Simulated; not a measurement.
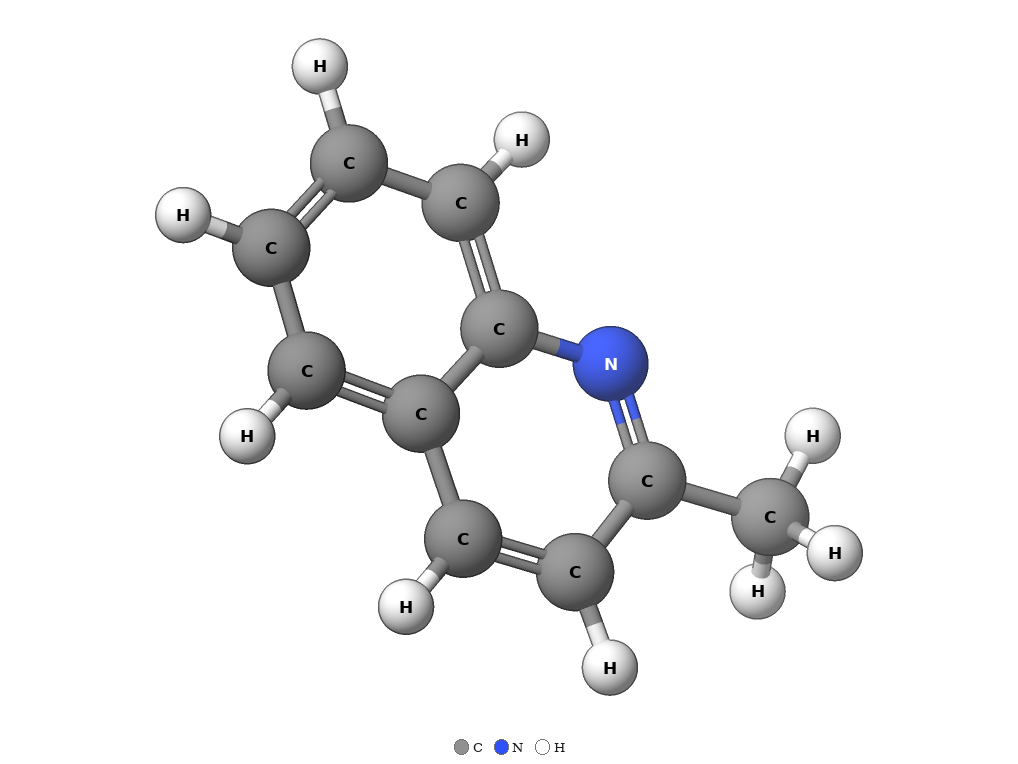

Ball-and-stick drawing of a structure.

The computed structure is the end point of a PBE0-D4/def2-TZVP optimisation. No frequency run is at hand to confirm it as a minimum.

What does the picture show?

It has 20 atoms: 10 carbon, 9 hydrogen and 1 nitrogen (C10H9N). Its SMILES string is `Cc1ccc2ccccc2n1`. Independent rings (smallest set): 2 of 6 members, 2 of them aromatic. This geometry has Cs symmetry. Coordination: 1 C tetrahedral; 9 C trigonal planar; 1 N bent.

Cost: the PBE0-D4/def2-TZVP relaxation behind this (20 atoms in its input) took 14 s on one NVIDIA H100 GPU, with 4 threads of AMD EPYC 7R13. The host and GPU were shared, and the program was a development build.
